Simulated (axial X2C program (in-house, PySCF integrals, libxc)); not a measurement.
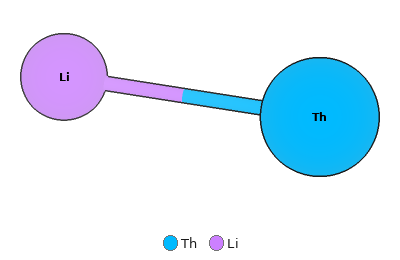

Fig. 1: The molecule at the reference distance of 3.335 Å.

ThLi⁺: relativistic diatomic calculation

System: ThLi⁺. The reference is closed-shell ThLi⁺; the roots are vertical excitation energies. The distance is the PBE0 minimum at charge 1.
Method: EOM-EE-CCSD, two-component X2C with atomic mean-field Coulomb and Gaunt terms, Th dyall-cv3z, Li dyall-acv3z (cores contracted) (axial X2C program (in-house, PySCF integrals, libxc)).

Input file:
```
{"zs": [90, 3], "q": 1, "bas": ["dyall-cv3z", "dyall-acv3z"], "r0": 3.08, "eom": "ee", "thr": -2.0, "nmax": 88}
```

The line is the task of a batch: nuclear charges, charge, bases, a first guess of the distance and further settings. This report covers the levels named above. The log is that of the reference distance 3.335 Å.

The run was one of a batch that the task file lists, launched with:
```bash
python <driver script> task.json out
```

Output:
```
two-component X2C + atomic mean field  HF
basis functions 278  fitting functions 1144  grid points 5086
iter        total energy     max residual
   1     -26479.499624274     1.39e+00
   2     -26479.529627148     1.00e-02
   3     -26479.530411935     3.58e-02
   4     -26479.530590085     8.23e-03
   5     -26479.530637660     7.00e-03
   6     -26479.530648899     2.63e-03
   7     -26479.530655027     1.21e-03
   8     -26479.530656636     1.06e-03
   9     -26479.530657402     2.55e-04
  10     -26479.530657751     2.49e-04
  11     -26479.530658082     4.44e-04
  12     -26479.530658328     2.80e-04
  13     -26479.530658471     2.91e-05
  14     -26479.530658539     9.56e-05
  15     -26479.530658565     7.82e-05
  16     -26479.530658575     2.06e-05
  17     -26479.530658579     1.42e-05
  18     -26479.530658580     1.59e-05
  19     -26479.530658581     5.51e-06
  20     -26479.530658581     1.22e-06
converged
one-electron -35997.53477729  Coulomb 9964.10232560  exact exchange -460.72664513  xc functional 0.00000000  nuclear repulsion 42.84193312  atomic mean-field constant -28.21349488
correlated 12  virtual 374  natural virtual 88  E(MP2) -0.297020443  MP2 remainder -0.069873476
iter   CCSD correlation   residual
   1     -0.232838293   1.58e-01
   2     -0.240860222   8.43e-02
   3     -0.243806309   4.98e-02
   4     -0.243983466   2.56e-02
   5     -0.244419643   1.27e-02
   6     -0.244457221   6.30e-03
   7     -0.244493116   3.54e-03
   8     -0.244497156   2.42e-03
   9     -0.244491847   1.83e-03
  10     -0.244497980   1.29e-03
  11     -0.244505959   9.31e-04
  12     -0.244510130   5.63e-04
  13     -0.244510984   3.04e-04
  14     -0.244510502   1.60e-04
  15     -0.244511438   9.05e-05
  16     -0.244511986   5.22e-05
  17     -0.244512767   3.14e-05
  18     -0.244512902   1.94e-05
  19     -0.244513027   1.41e-05
  20     -0.244513030   1.01e-05
(T) -0.014718932697198863  T1 0.0451  D1 0.1032  max T2 0.126
EOM-EE-CCSD roots
2*Omega      energy/Eh   energy/eV  one-particle weight
    0       0.01756599      0.4780      0.933
    0       0.02587415      0.7041      0.922
    0       0.04860867      1.3227      0.918
    0       0.06069835      1.6517      0.885
    0       0.06381434      1.7365      0.929
    2      -0.00121314     -0.0330      0.954
    2       0.01682781      0.4579      0.941
    2       0.02773462      0.7547      0.920
    2       0.04046469      1.1011      0.880
    4       0.00321342      0.0874      0.951
    4       0.02037871      0.5545      0.937
    4       0.02882851      0.7845      0.919
    6       0.01803787      0.4908      0.944
```

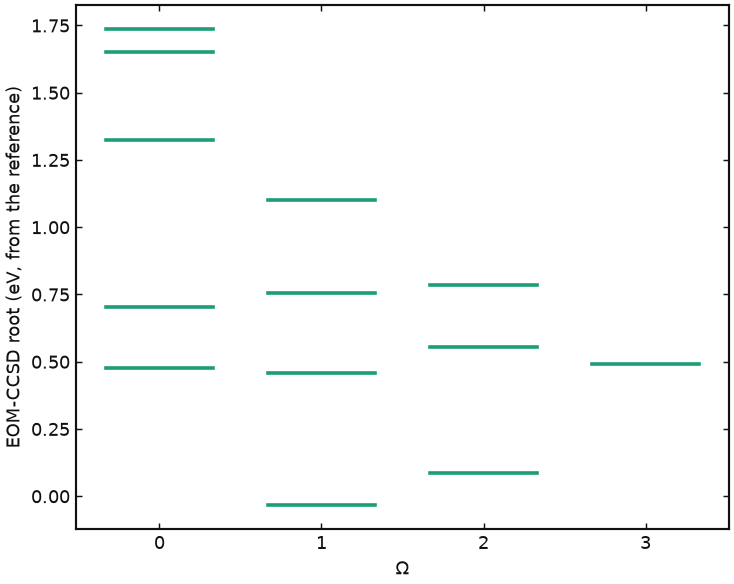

Fig. 2: EOM-CCSD roots by Ω at 3.33 Å. The lowest has Ω = 1 and lies at −0.033 eV, with one-particle weight 0.95.

Results in brief:

```tsv
quantity	value
outcome	converged
HF energy of the reference ThLi⁺	−26479.53066 hartree
MP2 energy of the reference ThLi⁺	−26479.82768 hartree
CCSD energy of the reference ThLi⁺ (with the MP2 share of the virtual spinors left out of the coupled-cluster step)	−26479.84505 hartree
CCSD(T) energy of the reference ThLi⁺	−26479.85976 hartree
T1 diagnostic (spinor form; for a closed shell √2 times the usual value)	0.045
hardware	1 thread of AMD EPYC (Zen 3), 24 GiB of memory available, shared host
wall time	41 s
peak memory	0.79 GiB
```
